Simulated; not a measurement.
**Run report: RaBr₄, band-structure calculation**

The run: band-structure calculation of RaBr₄ (slab, 5 atoms in the cell). Method and program: DFT PBE+D3(BJ), scalar-relativistic, plane waves, PAW, no spin polarisation.

It belongs to a series of runs on one base structure; here: bands of the relaxed slab.

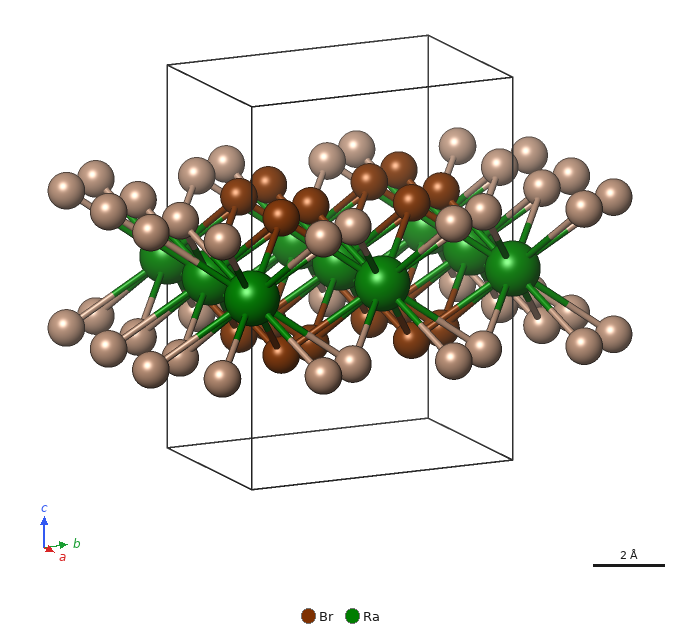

Fig. 1: The input geometry (ball-and-stick view of the 2 × 2 repeat of the cell, with the vacuum cut short, seen slightly off an axis; neighbours outside the cell are drawn fainter).

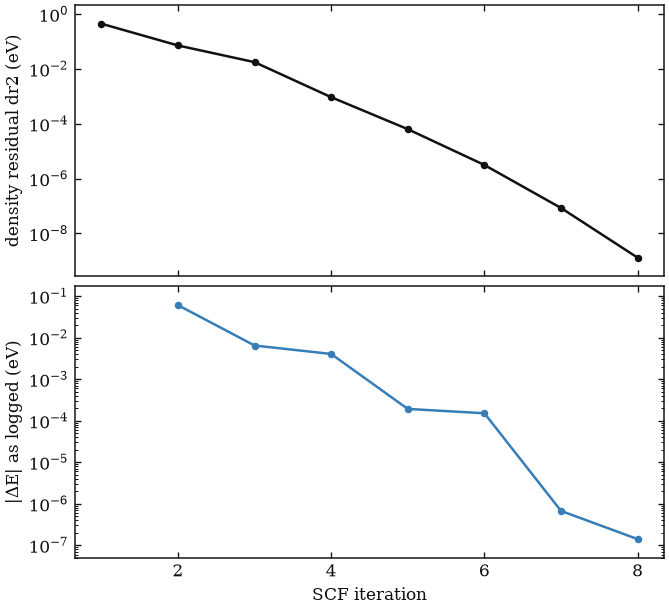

Fig. 2: Convergence of the self-consistent field: density residual dr2 and size of the energy change against the SCF iteration. The residual falls at every step.

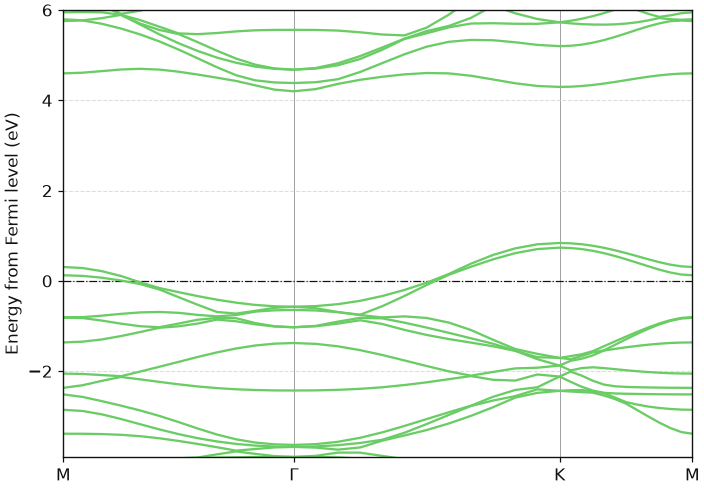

Fig. 3: Band structure along M–Γ–K–M, with energies from the Fermi level. Bands cross the Fermi level: a metal at this level of theory.

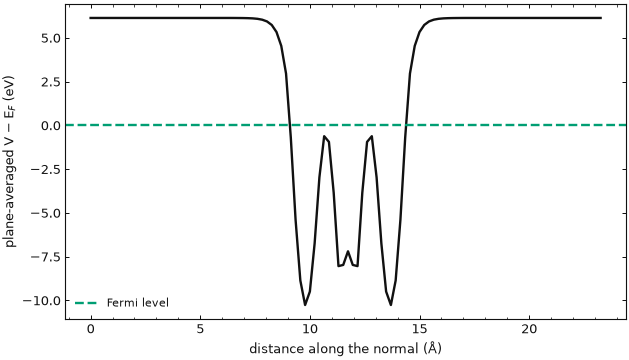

Fig. 4: Plane average of the electrostatic potential energy of an electron across the cell, from the Fermi level. The vacuum level lies 6.14 eV above the Fermi level.

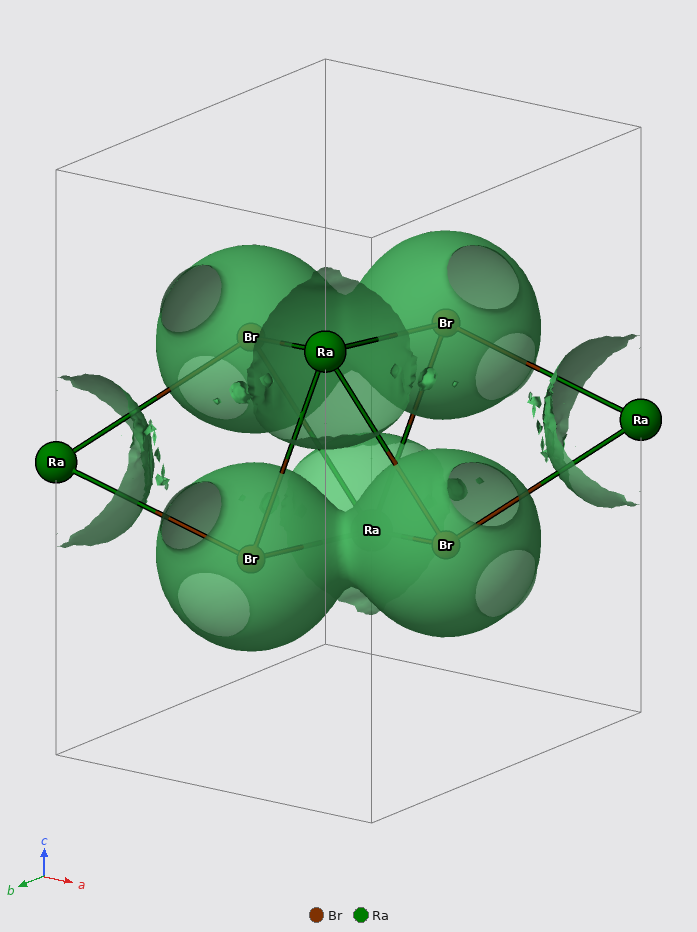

Fig. 5: Isosurface of the valence charge density (pseudo) at 0.15 e/Å³ (green), seen at an oblique angle. Sticks mark near contacts. At this value the density is joined into sheets; it holds about 85 % of the electrons treated as valence (semicore included). It is pinched off along the Ra–Br (3.53 Å) contacts. On the grid the lowest density along these lines, outside the cores, is 0.1 e/Å³ (Ra–Br, 3.53 Å). The plotted fields are those of the smooth pseudo-waves, so they aren't physical inside the PAW spheres.

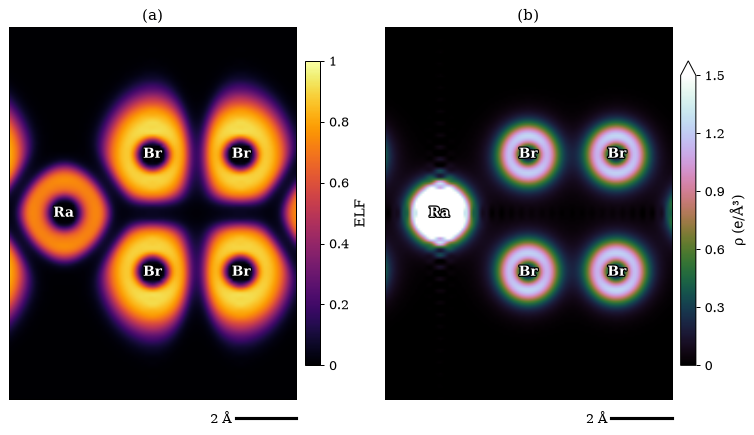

Fig. 6: (a) electron localisation function; (b) valence pseudo-density on the (110) plane of the calculation cell, a cut from vacuum to vacuum. Atoms in the plane: Br and Ra. Ra–Br (3.53 Å): ρ is about 0.1 e/Å³ halfway; the ELF is about 0.10 at the midpoint; no shared pair; the contact is polar. The density dies away to nearly zero in the vacuum. The strong features right at Ra lie inside the PAW spheres (semicore, d or f shells) and say nothing about bonding.

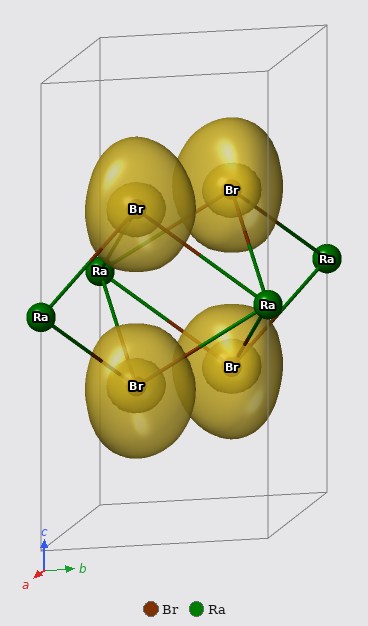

Fig. 7: Isosurface of the electron localisation function at 0.7 (yellow), seen slightly off an axis. Only the valence region is drawn (cores and ρ < 0.01 e/Å³ removed). Sticks mark near contacts. Counts are for one cell; the picture repeats the cell along the surface.  Values along some short contacts: Ra–Br (3.53 Å): the ELF is about 0.10 at the midpoint; no shared pair; the contact is polar.

The input that produced these results follows, with the program's output.

The input
```yaml
crystal:
  lattice:
    - [5.093172549, 0.0, 0.0]
    - [-2.5465862745, 4.4108168133, 0.0]
    - [0.0, 0.0, 23.4767358114]
  atoms:
    - { symbol: Br, position: [0.3333333333, 0.6666666667, 0.416650056] }
    - { symbol: Br, position: [0.6666666667, 0.3333333333, 0.4167152789] }
    - { symbol: Ra, position: [0.0, 0.0, 0.4999999438] }
    - { symbol: Br, position: [0.3333333333, 0.6666666667, 0.5832821087] }
    - { symbol: Br, position: [0.6666666667, 0.3333333333, 0.5833526127] }
basis:
  ecutwfc: 600
  ecutrho_ratio: 5
kpoints:
  mp_grid: { grid: [6, 6, 1] }
  band_path:
    path:
      - [0.5, 0, 0]
      - [0, 0, 0]
      - [0.3333333333333, 0.3333333333333, 0]
      - [0.5, 0, 0]
    npoints: 12
hamiltonian:
  xc: pbe
  dispersion: d3bj
scf:
  occupations: { method: gaussian, width: 0.05 }
  n_extra_bands: 16
output:
  forces: true
  eigenvalues: true
  populations: true
  fatbands: true
  write_density: true
  write_potential: true
  elf: true
  volumetric_format: npy
efield:
  axis: 3
  dipole_correction: true
  ramp_width: 0.04
```

Launch command:
```bash
dft run input.yaml --threads 2 --pin off --max-ram 4096MiB --backend cpu --events-out ev --progress --plain --runs-dir out
```

Log
```
scf.n_extra_bands = 16 over 24 filled bands (N_el = 48.0): the run solves 40 bands
Engine: dft, aarch64-unknown-linux-gnu
Pseudopotentials: kind: paw
Pseudopotential: Br, paw, valence charge 7, recommended cutoff 420 eV (normal), Br.paw
Pseudopotential: Ra, paw, valence charge 20, recommended cutoff 540 eV (normal), Ra.paw
Functional definition: PBE
  parameter kappa = 0.804
  parameter beta = 0.06672455060314922
  exchange = pbe_x(kappa = kappa, mu = beta*pi^2/3)
  correlation = pbe_c(beta = beta)
Crystal: 5 atoms, lattice volume = 527.406 Å³
Basis set: ecut = 600 eV, 17583 PW (Γ), exchange–correlation on 96×96×432 points (8 copies of the dense FFT grid, shifted against one another)
Bands: 40, of which v1, the nominal top of the filled ones, is band 24 counted from 1 (23 counted from 0)
Symmetry: 6 space group operations
k-points: 7 of 36 (time reversal used)
Non-local potential: Br, projectors of the file, l = 0: 2, l = 1: 2, l = 2: 2
Non-local potential: Ra, projectors of the file, l = 0: 3, l = 1: 3, l = 2: 3, l = 3: 3
PAW form: soft (Blöchl's): semilocal exchange-correlation on the pseudo side does not see the compensation charge
PAW one-centre angular grid: Br, 110 points (default); XC on 64 Gauss nodes
PAW one-centre angular grid: Ra, 590 points (default); XC on 64 Gauss nodes
Initial density: superposition of atomic densities (neutral atoms: chi_scale 0, normalization atom)
Initial wavefunctions: pseudopotential atomic-orbital guess
Functional: x = pbe(κ = 0.804, μ = 0.2195149727645171), c = pbe(β = 0.06672455060314922)
iter 1 solved again at ethr=9.56e-4 eV; its pass at ethr=3.10e-3 eV (dr2=4.59e-1 eV) is discarded
SCF iter   1: F=—  HF=-26496.595001 eV  |F-HF|=—  |Δ(HF+E_count)|=         —  Δρ=7.68e-3  dr2=4.48e-1  ethr=9.56e-4  p=0.000 e·Å  D=3.31e-11 V/Å  ΔV_dip=-0.00 eV  dr2_dipole=1.23e-12  V_vac-E_F(+/−)=6.65/6.65 eV  ⟨swp⟩=6.9  Hψ=2391  notcnv=0
efield: sawtooth ramp at fractional position 0.9800 (placed from the atoms, in the widest stretch of the axis that holds none; the zero of the levels goes with the place), width 0.0400; the density the first Hamiltonian is built on has a dipole p = 0.000 e·Å; the dipole correction subtracts the counter field D = 3.31e-11 V/Å, which shifts the + side's vacuum level by -0.00 eV against the − side's; the planar-averaged density in the ramp window peaks in size at 5.4e-8 e/Å³
preconditioner: auto → LDOS  [insulator: Δε(μ)=0.146 eV  Ē_g=12.930 eV  σ=0.050 eV  W_gap=0.81  n_scr=66 (ndim 8)  ℏωp=9.7 eV  f_vac=0.667  D(μ)=5.08/eV (n_scr^D=8)  ε∞_Penn≈1.6  β→1.0]
SCF iter   2: F=—  HF=-26496.534382 eV  |F-HF|=—  |Δ(HF+E_count)|=   6.06e-2  Δρ=2.96e-3  dr2=7.20e-2  ethr=9.33e-4  p=-0.000 e·Å  D=-3.13e-6 V/Å  ΔV_dip=0.00 eV  dr2_dipole=1.79e-10  V_vac-E_F(+/−)=6.01/6.01 eV  ⟨swp⟩=3.9  Hψ=616  notcnv=0  defer=31
SCF iter   3: F=—  HF=-26496.527925 eV  |F-HF|=—  |Δ(HF+E_count)|=   6.46e-3  Δρ=1.08e-3  dr2=1.77e-2  ethr=1.50e-4  p=0.000 e·Å  D=1.08e-6 V/Å  ΔV_dip=-0.00 eV  dr2_dipole=5.65e-11  V_vac-E_F(+/−)=6.23/6.23 eV  ⟨swp⟩=3.3  Hψ=495  notcnv=0  defer=59
SCF iter   4: F=—  HF=-26496.523888 eV  |F-HF|=—  |Δ(HF+E_count)|=   4.04e-3  Δρ=3.17e-4  dr2=9.33e-4  ethr=3.69e-5  p=0.000 e·Å  D=6.61e-7 V/Å  ΔV_dip=-0.00 eV  dr2_dipole=2.69e-11  V_vac-E_F(+/−)=6.16/6.16 eV  ⟨swp⟩=2.0  Hψ=324  notcnv=0  defer=59
SCF iter   5: F=—  HF=-26496.523696 eV  |F-HF|=—  |Δ(HF+E_count)|=   1.92e-4  Δρ=8.20e-5  dr2=6.36e-5  ethr=1.94e-6  p=-0.000 e·Å  D=-2.60e-8 V/Å  ΔV_dip=0.00 eV  dr2_dipole=1.91e-12  V_vac-E_F(+/−)=6.14/6.14 eV  ⟨swp⟩=2.1  Hψ=315  notcnv=0  defer=59
SCF iter   6: F=—  HF=-26496.523848 eV  |F-HF|=—  |Δ(HF+E_count)|=   1.51e-4  Δρ=2.39e-5  dr2=3.13e-6  ethr=1.32e-7  p=-0.000 e·Å  D=-1.26e-7 V/Å  ΔV_dip=0.00 eV  dr2_dipole=5.33e-12  V_vac-E_F(+/−)=6.14/6.14 eV  ⟨swp⟩=2.0  Hψ=387  notcnv=0  defer=59
iter 7 met the thresholds in force, and the SCF goes on: an eigenvalue changes by 17.27 meV, over its tolerance of 10.00 meV (output.eigenvalues, Limitations)
SCF iter   7: F=-26496.523849 eV  HF=-26496.523848 eV  |F-HF|=1.27e-7  |Δ(HF+E_count)|=   6.73e-7  Δρ=3.93e-6  dr2=8.46e-8  ethr=2.08e-10  p=-0.000 e·Å  D=-6.61e-8 V/Å  ΔV_dip=0.00 eV  dr2_dipole=4.54e-13  V_vac-E_F(+/−)=6.14/6.14 eV  ⟨swp⟩=24.4  Hψ=3038  notcnv=0
SCF iter   8: F=-26496.523849 eV  HF=-26496.523849 eV  |F-HF|=1.09e-8  |Δ(HF+E_count)|=   1.41e-7  Δρ=5.74e-7  dr2=1.30e-9  ethr=1.76e-10  p=-0.000 e·Å  D=-4.55e-8 V/Å  ΔV_dip=0.00 eV  dr2_dipole=4.22e-16  V_vac-E_F(+/−)=6.14/6.14 eV  ⟨swp⟩=13.3  Hψ=2005  notcnv=0
SCF 1 converged in 8 iterations: F = -26496.523849 eV  dr2 = 1.30e-9
  greatest PAW one-centre occupation: 0.994 electrons in one spin orbital (limit 2), on the Ra atom at site 2 (counted from 0), in its partial waves of l = 2
NSCF: frozen V_eff on 37 k-points
efield: sawtooth ramp at fractional position 0.9800 (kept from the solve that this one continues, or follows in the run), width 0.0400; the density the first Hamiltonian is built on has a dipole p = -0.000 e·Å; the dipole correction subtracts the counter field D = -4.55e-8 V/Å, which shifts the + side's vacuum level by +0.00 eV against the − side's; the planar-averaged density in the ramp window peaks in size at 3.9e-8 e/Å³
WARN: The output density's exchange-correlation potential varies sharply where the density is thin. Do not read a vacuum level from v_tot or v_xc, or from such a field of the output density. On a cell that repeats whose density bears no net charge and no dipole along the vacuum's axis use v_es (v_loc + v_h of the components); under efield.dipole_correction with no amplitude use v_es + v_field, which holds any external_charges[].barrier, or the levels of the report's work_function block, which leave it out; under a non-zero efield.amplitude the vacuum is tilted and has no level; on a cell that repeats and bears such a dipole with no correction it is tilted too, and efield.dipole_correction with no amplitude gives each side of its ramp a level where efield: is served; in a cell that repeats whose density bears a net charge (total_charge, or a fill off its count) it is curved and has none; of a slab under crystal.periodic whose density bears no net charge use v_es, which has a level on each side, short of where the two are joined; of another it falls or rises all the way out and has none; of a slab beside external_charges read slab_vacuum_level instead, which it has where they leave it neutral. The grid or the basis barely resolves most such structure, and the values can differ between equally converged runs; as a rule a tighter scf.convergence.dr2_threshold does not remove it. Where the density itself ripples (under the LDA too) a higher basis.ecutwfc lessens it. The files hold the spikes' plane waves up to the density's cutoff. Files: v_tot_of_output_density and the like, and their columns of v_z.tsv (output.write_potential); v_xc_of_output_density and the like, and their columns of v_comp_z.tsv (output.write_potential_components). Measured: with its Gaussian average of σ = 0.25 Å subtracted twice, the exchange-correlation potential is over 0.1 eV at 30 of the grid points where the equally averaged density (valence and model cores) is under 1e-3 e/Å³, and 0.225 eV at the most among them, at an averaged density of 8.6e-4 e/Å³. The input density's (outcome.potential() and, of a run that writes arrays, v_tot and v_xc) is over 0.1 eV, so measured, at 37 points of its own thin density, 0.225 eV at the most. See output.write_potential in the manual, Limitations
SCF converged after 8 iterations
an eigenvalue changed by more than its tolerance at an iteration that met the thresholds in force, so the SCF went on 1 time: the last check found none over its tolerance
Free energy (F): -26496.523849 eV
Harris-Foulkes:  -26496.523849 eV  (|F-HF|=1.09e-8)
Internal energy: -26496.517525 eV  (E = F + TS)
E sigma→0 (E₀):  -26496.520687 eV
Entropy (-TS):   -0.006324 eV (-1.265 meV/atom)
Fermi energy:    -2.580525 eV
Dipole field:    D = -0.000000 V/Å  (p = -0.000000 e·Å, saw-weighted, corrected)
Work function:   Φ+ = 6.1400 eV   Φ− = 6.1400 eV
Levels:          The Fermi level and band energies are counted from a zero that moves with the ramp; work functions are not
--- Per-component energies (eV) ---
  E_band       = -1036.810534
  E_kinetic    = 858.311320
  E_local      = -25121.228603  (includes V_loc(G=0)·N_el)
  E_nonlocal   = 767.125910
  E_hartree    = 11767.653406
  E_xc         = -1654.500179
  E_vxc        = -606.921944  (∫ρ·V_xc dr)
  E_paw        = -20415.956888  (= ΣΔE_a)
  E_vpaw       = -469.407555  (= ΣTr[D̂ρ^β])
  E_aug_tail   = 0.000226  (compensation charges beyond the density's cutoff)
  E_efield     = 0.000000  (sawtooth field / dipole correction)
  E_vefield    = -0.000000  (∫n·V_field dr)
  E_ewald      = 7302.980834
  E_disp       = -0.903551  (pairwise vdW)
  E_smearing   = -0.006324  (= −TS)
  E_closure    = -0.000000  (closes the sum)
  Σ components = -26496.523849   (vs F -26496.523849, Δ=0.00e0)
--- Forces (eV/Å), atoms counted from 1 ---
  atom   1  Br     0.00000000    -0.00000000    -0.00809364
  atom   2  Br     0.00000000     0.00000000    -0.01023151
  atom   3  Ra     0.00000000    -0.00000000     0.00000255
  atom   4  Br     0.00000000    -0.00000000     0.01039161
  atom   5  Br     0.00000000     0.00000000     0.00793097
  max |Σ_I F_I| component: 1.34e-8 eV/Å
--- Band table (eV; the first three rows and the last of 7) ---
  k-point 0: bands = ["-65.4163", "-65.4099", "-65.4099", "-65.4058", "-65.4058", "-31.3713", "-17.7109", "-17.7055", "-15.7813", "-15.7053", "-13.0887", "-13.0887", "-12.9723", "-6.4809", "-6.4809", "-6.2581", "-6.2581", "-6.2146", "-5.0096", "-3.9579", "-3.6089", "-3.6089", "-3.2242", "-3.1539", "-3.1539", "1.6187", "1.8012", "2.0979", "2.0979", "2.9797", "3.5096", "4.0425", "4.0425", "4.1127", "4.2545", "5.0205", "5.7118", "6.1124", "6.1124", "6.4079"]
  k-point 1: bands = ["-65.4163", "-65.4099", "-65.4099", "-65.4058", "-65.4058", "-31.3698", "-17.6396", "-17.6028", "-15.9329", "-15.8519", "-13.1097", "-13.0951", "-13.0117", "-6.4953", "-6.4239", "-6.2660", "-6.1380", "-5.9846", "-4.9565", "-4.1654", "-3.4387", "-3.4016", "-3.3661", "-3.2695", "-2.9980", "1.9201", "2.1515", "2.3659", "2.5173", "2.9094", "3.6417", "3.7125", "3.8301", "4.2751", "4.6661", "5.3823", "5.7329", "6.1776", "6.2134", "6.2420"]
  k-point 2: bands = ["-65.4163", "-65.4099", "-65.4099", "-65.4058", "-65.4058", "-31.3668", "-17.4417", "-17.3281", "-16.2973", "-16.2086", "-13.1509", "-13.0999", "-13.0739", "-6.6864", "-6.5260", "-6.0214", "-5.7562", "-5.4515", "-4.7621", "-4.5892", "-3.7144", "-3.5852", "-3.2799", "-2.6513", "-2.6124", "2.1170", "2.8783", "3.0974", "3.1182", "3.1958", "3.4057", "3.9260", "3.9982", "4.6295", "4.7934", "5.3777", "5.4659", "5.5284", "5.8073", "6.1963"]
  k-point 6: bands = ["-65.4163", "-65.4099", "-65.4099", "-65.4058", "-65.4058", "-31.3646", "-16.9452", "-16.9452", "-16.7906", "-16.7905", "-13.2077", "-13.0766", "-13.0765", "-7.1879", "-6.6683", "-5.0162", "-5.0160", "-4.7009", "-4.7008", "-4.4566", "-4.4566", "-4.2871", "-4.2871", "-1.8445", "-1.7411", "1.7151", "2.6182", "3.1466", "3.1468", "3.5923", "4.1104", "4.1105", "5.2909", "5.3808", "5.3808", "5.4402", "5.4402", "5.6690", "5.7844", "5.7845"]
--- Löwdin populations: 5 sites ---
  site symbol       q [e]
     0     Br      7.3193
     1     Br      7.3194
     2     Ra     18.3755
     3     Br      7.3194
     4     Br      7.3193
  spilling = 0.007232 (of n_electrons = 48.000000)
```

File populations.tsv
```
# site	symbol	l	j	q
# orbitals = lowdin
# n_electrons = 48.000000
# spilling = 0.007232
0	Br	0_4S	-	1.966456
0	Br	1_4P	-	5.352823
1	Br	0_4S	-	1.966411
1	Br	1_4P	-	5.352978
2	Ra	0_6S	-	1.994219
2	Ra	0_7S	-	0.388155
2	Ra	1_6P	-	5.993213
2	Ra	2_5D	-	9.999959
3	Br	0_4S	-	1.966409
3	Br	1_4P	-	5.352984
4	Br	0_4S	-	1.966457
4	Br	1_4P	-	5.352815
```

Summary

- outcome: converged
- electrons treated: 48
- free energy: −26496.5238 eV
- work function, top face: 6.14 eV
- work function, bottom face: 6.14 eV
- Fermi energy: −2.581 eV
- gap on the k-point mesh: none (metallic)
- work function (upper face): 6.14 eV
- largest force (length of the vector): 0.010 eV/Å
- hardware: 2 threads of Arm Neoverse V2, 24 GiB of memory available, shared host
- wall time: 86 s (CPU time 2.8 min)
- peak memory: 2 GiB

Remarks

Warnings of the run: the exchange-correlation potential is rough where the density is thin. Spin–orbit coupling is left out, which matters for Ra.
